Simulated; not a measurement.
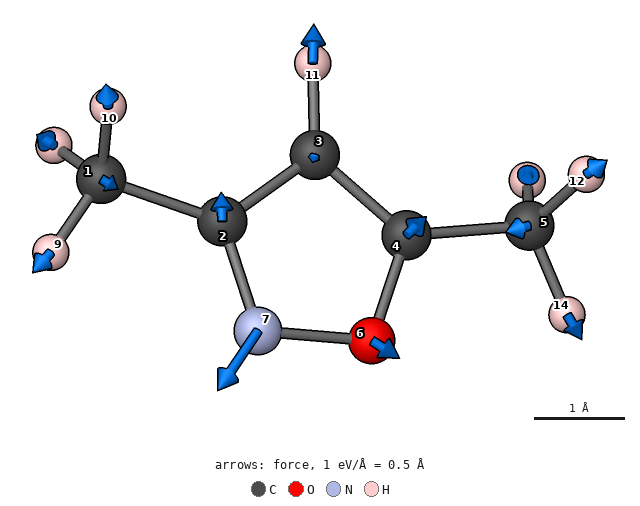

Starting geometry of C5H7NO (coarse preliminary run) with the computed forces as blue arrows. A ball-and-stick model, seen at a tilt.

The start comes from a force field.

Level of theory: RKS PBE-D4/def2-SVP. Settings: force threshold 0.03 eV/Å; at most 200 steps.

Question: Is this structure relaxed? If not, where do the atoms go?

Answer: It isn't relaxed: the largest force vector, on the N atom, is 1.81 eV/Å. The final displacements have little in common with the starting forces (cosine between the two patterns −0.05). An H atom moves most after the best rigid fit: 0.65 Å. Largest moves by element: H 0.65 Å, O 0.23 Å, N 0.23 Å, C 0.10 Å. Some distances before and after: N–O 1.356 → 1.392 Å, C–H 1.070 → 1.095 Å, C–H 1.086 → 1.106 Å, C–N 1.307 → 1.326 Å. Among the angles between lasting bonds that change: C–C–N 122.1° → 120.1°. Among other motions, torsion angles change about C–C by about 45°. The energy falls by 0.131 eV in 14 accepted moves (18 points after the start). The largest force component goes from 1.6 to 0.012 eV/Å. The line search rejected the trial steps at points 7, 8, 11, 14 of the run, counted from 0. The forces were under the threshold at step 13 (counted from 0), but the run went on from there.

The run behind this (14 atoms in its input) took 55 s (wall time) on 2 threads of AMD EPYC 7R13. Launch command: `dft run in.yaml --threads 2 --pin off --events-out ev --progress --plain --max-ram 20480MiB --backend cpu`. The host was shared, and the program was a development build.
